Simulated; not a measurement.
**Molecular dynamics, with input and output: AlSiH5O3 (part 1 of 2)**

System: AlSiH5O3.
Method: RKS PBE-D4/6-31G*.

It belongs to a series of runs on one base structure; here: dynamics from the last frame of an earlier run. Figures and captions count atoms from 1; the log counts them from 0 in places.

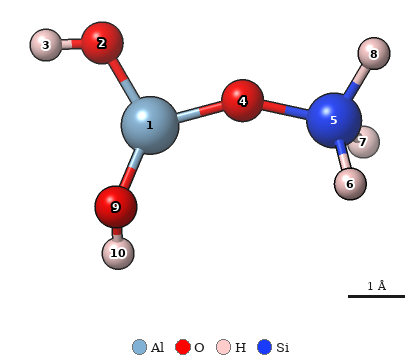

The input geometry (ball-and-stick view, seen on its broad side; atoms are numbered from 1 in the order of the input). Sticks mark near contacts.

**Input**
```yaml
crystal:
  periodic: [false, false, false]
  atoms:
    - { symbol: Al, position_ang: [-0.155645, -0.248258, 0.114731] }
    - { symbol: O, position_ang: [-0.146807, -0.019924, 1.826987] }
    - { symbol: H, position_ang: [-1.007338, 0.292304, 2.269066] }
    - { symbol: O, position_ang: [1.371895, -0.987073, -0.259858] }
    - { symbol: Si, position_ang: [2.561668, -1.50477, -1.348427] }
    - { symbol: H, position_ang: [1.991449, -2.251484, -2.432154] }
    - { symbol: H, position_ang: [3.255332, -0.442668, -2.042447] }
    - { symbol: H, position_ang: [3.580113, -2.221126, -0.587348] }
    - { symbol: O, position_ang: [-1.542404, -0.436389, -0.84996] }
    - { symbol: H, position_ang: [-1.737012, 0.071318, -1.647125] }
basis:
  gaussian: { orbitals: "6-31G*" }
hamiltonian:
  xc: pbe
  dispersion: d4
md:
  timestep: 0.5
  n_steps: 100
  ensemble: nve
  temperature: 300.0
  initial_velocities: maxwell_boltzmann
  seed: 563170
```

Run on 1 thread of Arm Neoverse V1, 24 GiB of memory available, shared host.

Command:
```bash
dft run input.yaml --threads 1 --pin off --max-ram 2048MiB --backend cpu --events-out ev --progress --plain --runs-dir out
```

**What the program printed**
```
Engine: dft, aarch64-unknown-linux-gnu
Functional definition: PBE
  parameter kappa = 0.804
  parameter beta = 0.06672455060314922
  exchange = pbe_x(kappa = kappa, mu = beta*pi^2/3)
  correlation = pbe_c(beta = beta)
1043 factors; their error is unknown
mean field evaluation 1: about -20668.1508 eV, gradient 1.0e2 eV
mean field evaluation 2: about -20566.3675 eV, gradient 2.3e2 eV
mean field evaluation 4: about -20684.2596 eV, gradient 3.0e1 eV
mean field evaluation 8: about -20685.8951 eV, gradient 1.4e-1 eV
mean field evaluation 16: about -20685.8396 eV, gradient 7.0e-5 eV
mean field -20685.83958012 eV, -760.1905832036 hartree, gradient 9.0e-6 eV, S^2 0.000000; 0 other end points of the search recorded, 0 dependent functions left out
the calculation of the forces begins
reference -20685.83963087 eV, -760.1905850687 hartree; 28, 28 occupied and 65, 65 virtual orbitals, 1043 factors
md step     0: t =     0.00 fs  T =   300.0 K  F+E_penalty+E_count = -20686.02777481 eV  E_kin = 0.310224 eV  conserved = -20685.71755081 eV  (27 SCF iters)
these checks for a lower state are left out or cut short: starts, cluster_reference, orbital_swaps, neighbouring_geometries, increment
1043 factors; their error is unknown
mean field -20685.84831187 eV, -760.1909040897 hartree, gradient 5.2e-5 eV, S^2 0.000000; 0 other end points of the search recorded, 0 dependent functions left out
the calculation of the forces begins
reference -20685.84836255 eV, -760.1909059523 hartree; 28, 28 occupied and 65, 65 virtual orbitals, 1043 factors
md step     1: t =     0.50 fs  T =   308.6 K  F+E_penalty+E_count = -20686.03650233 eV  E_kin = 0.319076 eV  conserved = -20685.71742683 eV  (26 SCF iters, 3 dispersion substeps)
[... from here on the SCF iterations and repeated set-up lines of each step are left out, up to the last step ...]
md step     2: t =     1.00 fs  T =   324.6 K  F+E_penalty+E_count = -20686.05309682 eV  E_kin = 0.335683 eV  conserved = -20685.71741362 eV  (26 SCF iters, 3 dispersion substeps)
md step     3: t =     1.50 fs  T =   348.1 K  F+E_penalty+E_count = -20686.07754067 eV  E_kin = 0.359976 eV  conserved = -20685.71756426 eV  (26 SCF iters, 3 dispersion substeps)
md step     4: t =     2.00 fs  T =   376.5 K  F+E_penalty+E_count = -20686.10721773 eV  E_kin = 0.389315 eV  conserved = -20685.71790282 eV  (26 SCF iters, 3 dispersion substeps)
md step     5: t =     2.50 fs  T =   404.4 K  F+E_penalty+E_count = -20686.13659873 eV  E_kin = 0.418207 eV  conserved = -20685.71839123 eV  (25 SCF iters, 3 dispersion substeps)
md step     6: t =     3.00 fs  T =   424.6 K  F+E_penalty+E_count = -20686.15797286 eV  E_kin = 0.439077 eV  conserved = -20685.71889592 eV  (26 SCF iters, 3 dispersion substeps)
md step     7: t =     3.50 fs  T =   429.8 K  F+E_penalty+E_count = -20686.16367074 eV  E_kin = 0.444485 eV  conserved = -20685.71918532 eV  (26 SCF iters, 3 dispersion substeps)
md step     8: t =     4.00 fs  T =   416.5 K  F+E_penalty+E_count = -20686.14967894 eV  E_kin = 0.430662 eV  conserved = -20685.71901734 eV  (26 SCF iters, 3 dispersion substeps)
md step     9: t =     4.50 fs  T =   387.6 K  F+E_penalty+E_count = -20686.11916879 eV  E_kin = 0.400828 eV  conserved = -20685.71834069 eV  (26 SCF iters, 3 dispersion substeps)
md step    10: t =     5.00 fs  T =   353.4 K  F+E_penalty+E_count = -20686.08292177 eV  E_kin = 0.365453 eV  conserved = -20685.71746860 eV  (26 SCF iters, 3 dispersion substeps)
md step    11: t =     5.50 fs  T =   326.4 K  F+E_penalty+E_count = -20686.05442491 eV  E_kin = 0.337501 eV  conserved = -20685.71692373 eV  (26 SCF iters, 3 dispersion substeps)
md step    12: t =     6.00 fs  T =   314.4 K  F+E_penalty+E_count = -20686.04214231 eV  E_kin = 0.325164 eV  conserved = -20685.71697866 eV  (26 SCF iters, 3 dispersion substeps)
md step    13: t =     6.50 fs  T =   317.2 K  F+E_penalty+E_count = -20686.04545975 eV  E_kin = 0.328029 eV  conserved = -20685.71743036 eV  (26 SCF iters, 3 dispersion substeps)
md step    14: t =     7.00 fs  T =   328.4 K  F+E_penalty+E_count = -20686.05745778 eV  E_kin = 0.339569 eV  conserved = -20685.71788903 eV  (26 SCF iters, 3 dispersion substeps)
md step    15: t =     7.50 fs  T =   340.9 K  F+E_penalty+E_count = -20686.07065810 eV  E_kin = 0.352528 eV  conserved = -20685.71813051 eV  (26 SCF iters, 3 dispersion substeps)
md step    16: t =     8.00 fs  T =   350.6 K  F+E_penalty+E_count = -20686.08069620 eV  E_kin = 0.362560 eV  conserved = -20685.71813609 eV  (26 SCF iters, 3 dispersion substeps)
md step    17: t =     8.50 fs  T =   356.8 K  F+E_penalty+E_count = -20686.08694975 eV  E_kin = 0.368974 eV  conserved = -20685.71797541 eV  (26 SCF iters, 3 dispersion substeps)
md step    18: t =     9.00 fs  T =   361.5 K  F+E_penalty+E_count = -20686.09159420 eV  E_kin = 0.373851 eV  conserved = -20685.71774339 eV  (26 SCF iters, 3 dispersion substeps)
md step    19: t =     9.50 fs  T =   368.0 K  F+E_penalty+E_count = -20686.09808607 eV  E_kin = 0.380534 eV  conserved = -20685.71755161 eV  (26 SCF iters, 3 dispersion substeps)
md step    20: t =    10.00 fs  T =   378.9 K  F+E_penalty+E_count = -20686.10936620 eV  E_kin = 0.391859 eV  conserved = -20685.71750699 eV  (27 SCF iters, 3 dispersion substeps)
md step    21: t =    10.50 fs  T =   395.0 K  F+E_penalty+E_count = -20686.12613924 eV  E_kin = 0.408457 eV  conserved = -20685.71768203 eV  (26 SCF iters, 3 dispersion substeps)
md step    22: t =    11.00 fs  T =   413.6 K  F+E_penalty+E_count = -20686.14574128 eV  E_kin = 0.427660 eV  conserved = -20685.71808147 eV  (26 SCF iters, 3 dispersion substeps)
md step    23: t =    11.50 fs  T =   428.9 K  F+E_penalty+E_count = -20686.16211475 eV  E_kin = 0.443498 eV  conserved = -20685.71861684 eV  (26 SCF iters, 3 dispersion substeps)
md step    24: t =    12.00 fs  T =   433.4 K  F+E_penalty+E_count = -20686.16730851 eV  E_kin = 0.448221 eV  conserved = -20685.71908748 eV  (26 SCF iters, 3 dispersion substeps)
md step    25: t =    12.50 fs  T =   421.1 K  F+E_penalty+E_count = -20686.15469968 eV  E_kin = 0.435489 eV  conserved = -20685.71921074 eV  (26 SCF iters, 3 dispersion substeps)
md step    26: t =    13.00 fs  T =   391.2 K  F+E_penalty+E_count = -20686.12330593 eV  E_kin = 0.404544 eV  conserved = -20685.71876165 eV  (25 SCF iters, 3 dispersion substeps)
md step    27: t =    13.50 fs  T =   351.1 K  F+E_penalty+E_count = -20686.08091998 eV  E_kin = 0.363105 eV  conserved = -20685.71781451 eV  (26 SCF iters, 3 dispersion substeps)
md step    28: t =    14.00 fs  T =   315.0 K  F+E_penalty+E_count = -20686.04260095 eV  E_kin = 0.325750 eV  conserved = -20685.71685098 eV  (26 SCF iters, 3 dispersion substeps)
md step    29: t =    14.50 fs  T =   296.7 K  F+E_penalty+E_count = -20686.02330267 eV  E_kin = 0.306847 eV  conserved = -20685.71645536 eV  (26 SCF iters, 3 dispersion substeps)
md step    30: t =    15.00 fs  T =   302.1 K  F+E_penalty+E_count = -20686.02924664 eV  E_kin = 0.312444 eV  conserved = -20685.71680219 eV  (25 SCF iters, 3 dispersion substeps)
md step    31: t =    15.50 fs  T =   326.6 K  F+E_penalty+E_count = -20686.05524361 eV  E_kin = 0.337685 eV  conserved = -20685.71755827 eV  (26 SCF iters, 3 dispersion substeps)
md step    32: t =    16.00 fs  T =   358.9 K  F+E_penalty+E_count = -20686.08942803 eV  E_kin = 0.371156 eV  conserved = -20685.71827198 eV  (26 SCF iters, 3 dispersion substeps)
md step    33: t =    16.50 fs  T =   388.2 K  F+E_penalty+E_count = -20686.12010239 eV  E_kin = 0.401411 eV  conserved = -20685.71869152 eV  (26 SCF iters, 3 dispersion substeps)
md step    34: t =    17.00 fs  T =   407.3 K  F+E_penalty+E_count = -20686.13993132 eV  E_kin = 0.421159 eV  conserved = -20685.71877183 eV  (26 SCF iters, 3 dispersion substeps)
md step    35: t =    17.50 fs  T =   414.3 K  F+E_penalty+E_count = -20686.14695951 eV  E_kin = 0.428384 eV  conserved = -20685.71857521 eV  (25 SCF iters, 3 dispersion substeps)
md step    36: t =    18.00 fs  T =   411.5 K  F+E_penalty+E_count = -20686.14374694 eV  E_kin = 0.425528 eV  conserved = -20685.71821903 eV  (25 SCF iters, 3 dispersion substeps)
md step    37: t =    18.50 fs  T =   403.9 K  F+E_penalty+E_count = -20686.13551992 eV  E_kin = 0.417674 eV  conserved = -20685.71784560 eV  (26 SCF iters, 3 dispersion substeps)
md step    38: t =    19.00 fs  T =   396.8 K  F+E_penalty+E_count = -20686.12788280 eV  E_kin = 0.410292 eV  conserved = -20685.71759120 eV  (26 SCF iters, 3 dispersion substeps)
md step    39: t =    19.50 fs  T =   393.7 K  F+E_penalty+E_count = -20686.12463232 eV  E_kin = 0.407080 eV  conserved = -20685.71755280 eV  (25 SCF iters, 3 dispersion substeps)
md step    40: t =    20.00 fs  T =   395.0 K  F+E_penalty+E_count = -20686.12623091 eV  E_kin = 0.408473 eV  conserved = -20685.71775798 eV  (26 SCF iters, 3 dispersion substeps)
md step    41: t =    20.50 fs  T =   397.8 K  F+E_penalty+E_count = -20686.12945477 eV  E_kin = 0.411325 eV  conserved = -20685.71812982 eV  (27 SCF iters, 3 dispersion substeps)
md step    42: t =    21.00 fs  T =   396.7 K  F+E_penalty+E_count = -20686.12871204 eV  E_kin = 0.410242 eV  conserved = -20685.71846967 eV  (26 SCF iters, 3 dispersion substeps)
md step    43: t =    21.50 fs  T =   387.5 K  F+E_penalty+E_count = -20686.11920447 eV  E_kin = 0.400700 eV  conserved = -20685.71850423 eV  (26 SCF iters, 3 dispersion substeps)
md step    44: t =    22.00 fs  T =   370.4 K  F+E_penalty+E_count = -20686.10103632 eV  E_kin = 0.382982 eV  conserved = -20685.71805459 eV  (26 SCF iters, 3 dispersion substeps)
md step    45: t =    22.50 fs  T =   352.3 K  F+E_penalty+E_count = -20686.08161693 eV  E_kin = 0.364348 eV  conserved = -20685.71726890 eV  (26 SCF iters, 3 dispersion substeps)
md step    46: t =    23.00 fs  T =   344.7 K  F+E_penalty+E_count = -20686.07312317 eV  E_kin = 0.356482 eV  conserved = -20685.71664080 eV  (26 SCF iters, 3 dispersion substeps)
md step    47: t =    23.50 fs  T =   356.3 K  F+E_penalty+E_count = -20686.08510453 eV  E_kin = 0.368478 eV  conserved = -20685.71662659 eV  (26 SCF iters, 3 dispersion substeps)
md step    48: t =    24.00 fs  T =   387.4 K  F+E_penalty+E_count = -20686.11779702 eV  E_kin = 0.400572 eV  conserved = -20685.71722471 eV  (26 SCF iters, 3 dispersion substeps)
md step    49: t =    24.50 fs  T =   429.4 K  F+E_penalty+E_count = -20686.16203008 eV  E_kin = 0.443991 eV  conserved = -20685.71803933 eV  (26 SCF iters, 3 dispersion substeps)
md step    50: t =    25.00 fs  T =   470.3 K  F+E_penalty+E_count = -20686.20498111 eV  E_kin = 0.486304 eV  conserved = -20685.71867757 eV  (26 SCF iters, 3 dispersion substeps)
md step    51: t =    25.50 fs  T =   500.2 K  F+E_penalty+E_count = -20686.23624992 eV  E_kin = 0.517280 eV  conserved = -20685.71897033 eV  (25 SCF iters, 3 dispersion substeps)
md step    52: t =    26.00 fs  T =   514.3 K  F+E_penalty+E_count = -20686.25078367 eV  E_kin = 0.531853 eV  conserved = -20685.71893110 eV  (26 SCF iters, 3 dispersion substeps)
md step    53: t =    26.50 fs  T =   512.8 K  F+E_penalty+E_count = -20686.24891798 eV  E_kin = 0.530263 eV  conserved = -20685.71865482 eV  (26 SCF iters, 3 dispersion substeps)
md step    54: t =    27.00 fs  T =   499.7 K  F+E_penalty+E_count = -20686.23494211 eV  E_kin = 0.516679 eV  conserved = -20685.71826311 eV  (26 SCF iters, 3 dispersion substeps)
md step    55: t =    27.50 fs  T =   480.9 K  F+E_penalty+E_count = -20686.21512018 eV  E_kin = 0.497242 eV  conserved = -20685.71787820 eV  (26 SCF iters, 3 dispersion substeps)
md step    56: t =    28.00 fs  T =   462.3 K  F+E_penalty+E_count = -20686.19566472 eV  E_kin = 0.478058 eV  conserved = -20685.71760709 eV  (25 SCF iters, 3 dispersion substeps)
md step    57: t =    28.50 fs  T =   448.2 K  F+E_penalty+E_count = -20686.18097004 eV  E_kin = 0.463442 eV  conserved = -20685.71752822 eV  (26 SCF iters, 3 dispersion substeps)
md step    58: t =    29.00 fs  T =   439.7 K  F+E_penalty+E_count = -20686.17235952 eV  E_kin = 0.454687 eV  conserved = -20685.71767223 eV  (26 SCF iters, 3 dispersion substeps)
md step    59: t =    29.50 fs  T =   434.9 K  F+E_penalty+E_count = -20686.16769325 eV  E_kin = 0.449707 eV  conserved = -20685.71798623 eV  (26 SCF iters, 3 dispersion substeps)
md step    60: t =    30.00 fs  T =   429.4 K  F+E_penalty+E_count = -20686.16234137 eV  E_kin = 0.444036 eV  conserved = -20685.71830534 eV  (25 SCF iters, 3 dispersion substeps)
md step    61: t =    30.50 fs  T =   419.2 K  F+E_penalty+E_count = -20686.15182877 eV  E_kin = 0.433438 eV  conserved = -20685.71839093 eV  (25 SCF iters, 3 dispersion substeps)
md step    62: t =    31.00 fs  T =   403.6 K  F+E_penalty+E_count = -20686.13541312 eV  E_kin = 0.417328 eV  conserved = -20685.71808551 eV  (27 SCF iters, 3 dispersion substeps)
md step    63: t =    31.50 fs  T =   387.5 K  F+E_penalty+E_count = -20686.11818220 eV  E_kin = 0.400661 eV  conserved = -20685.71752111 eV  (26 SCF iters, 3 dispersion substeps)
md step    64: t =    32.00 fs  T =   378.8 K  F+E_penalty+E_count = -20686.10878543 eV  E_kin = 0.391659 eV  conserved = -20685.71712690 eV  (26 SCF iters, 3 dispersion substeps)
md step    65: t =    32.50 fs  T =   382.7 K  F+E_penalty+E_count = -20686.11302865 eV  E_kin = 0.395754 eV  conserved = -20685.71727447 eV  (26 SCF iters, 3 dispersion substeps)
md step    66: t =    33.00 fs  T =   397.0 K  F+E_penalty+E_count = -20686.12846182 eV  E_kin = 0.410551 eV  conserved = -20685.71791123 eV  (25 SCF iters, 3 dispersion substeps)
md step    67: t =    33.50 fs  T =   412.4 K  F+E_penalty+E_count = -20686.14510732 eV  E_kin = 0.426473 eV  conserved = -20685.71863386 eV  (26 SCF iters, 3 dispersion substeps)
md step    68: t =    34.00 fs  T =   418.1 K  F+E_penalty+E_count = -20686.15138199 eV  E_kin = 0.432318 eV  conserved = -20685.71906408 eV  (26 SCF iters, 3 dispersion substeps)
md step    69: t =    34.50 fs  T =   407.0 K  F+E_penalty+E_count = -20686.13994606 eV  E_kin = 0.420883 eV  conserved = -20685.71906276 eV  (26 SCF iters, 3 dispersion substeps)
md step    70: t =    35.00 fs  T =   378.5 K  F+E_penalty+E_count = -20686.11013582 eV  E_kin = 0.391443 eV  conserved = -20685.71869257 eV  (26 SCF iters, 3 dispersion substeps)
md step    71: t =    35.50 fs  T =   337.6 K  F+E_penalty+E_count = -20686.06723328 eV  E_kin = 0.349126 eV  conserved = -20685.71810775 eV  (25 SCF iters, 3 dispersion substeps)
md step    72: t =    36.00 fs  T =   292.7 K  F+E_penalty+E_count = -20686.02011675 eV  E_kin = 0.302634 eV  conserved = -20685.71748309 eV  (26 SCF iters, 3 dispersion substeps)
md step    73: t =    36.50 fs  T =   252.9 K  F+E_penalty+E_count = -20685.97846391 eV  E_kin = 0.261488 eV  conserved = -20685.71697589 eV  (26 SCF iters, 3 dispersion substeps)
md step    74: t =    37.00 fs  T =   225.8 K  F+E_penalty+E_count = -20685.95019083 eV  E_kin = 0.233486 eV  conserved = -20685.71670505 eV  (26 SCF iters, 3 dispersion substeps)
md step    75: t =    37.50 fs  T =   215.4 K  F+E_penalty+E_count = -20685.93952458 eV  E_kin = 0.222790 eV  conserved = -20685.71673479 eV  (26 SCF iters, 3 dispersion substeps)
md step    76: t =    38.00 fs  T =   221.4 K  F+E_penalty+E_count = -20685.94597997 eV  E_kin = 0.228918 eV  conserved = -20685.71706181 eV  (26 SCF iters, 3 dispersion substeps)
md step    77: t =    38.50 fs  T =   238.8 K  F+E_penalty+E_count = -20685.96449171 eV  E_kin = 0.246899 eV  conserved = -20685.71759222 eV  (25 SCF iters, 3 dispersion substeps)
md step    78: t =    39.00 fs  T =   260.0 K  F+E_penalty+E_count = -20685.98701856 eV  E_kin = 0.268891 eV  conserved = -20685.71812749 eV  (26 SCF iters, 3 dispersion substeps)
md step    79: t =    39.50 fs  T =   277.9 K  F+E_penalty+E_count = -20686.00573043 eV  E_kin = 0.287327 eV  conserved = -20685.71840300 eV  (26 SCF iters, 3 dispersion substeps)
md step    80: t =    40.00 fs  T =   288.9 K  F+E_penalty+E_count = -20686.01700450 eV  E_kin = 0.298768 eV  conserved = -20685.71823608 eV  (26 SCF iters, 3 dispersion substeps)
md step    81: t =    40.50 fs  T =   296.1 K  F+E_penalty+E_count = -20686.02392064 eV  E_kin = 0.306186 eV  conserved = -20685.71773499 eV  (26 SCF iters, 3 dispersion substeps)
md step    82: t =    41.00 fs  T =   306.6 K  F+E_penalty+E_count = -20686.03435640 eV  E_kin = 0.317031 eV  conserved = -20685.71732508 eV  (26 SCF iters, 3 dispersion substeps)
md step    83: t =    41.50 fs  T =   326.1 K  F+E_penalty+E_count = -20686.05460185 eV  E_kin = 0.337185 eV  conserved = -20685.71741655 eV  (27 SCF iters, 3 dispersion substeps)
md step    84: t =    42.00 fs  T =   353.3 K  F+E_penalty+E_count = -20686.08339213 eV  E_kin = 0.365391 eV  conserved = -20685.71800082 eV  (26 SCF iters, 3 dispersion substeps)
md step    85: t =    42.50 fs  T =   380.3 K  F+E_penalty+E_count = -20686.11197046 eV  E_kin = 0.393287 eV  conserved = -20685.71868382 eV  (26 SCF iters, 3 dispersion substeps)
```

Timing: the PBE-D4/6-31G* dynamics run behind this (10 atoms in its input) needed 5.3 min of wall time on one thread of Arm Neoverse V1. The machine was shared with other jobs. The program was a development build.
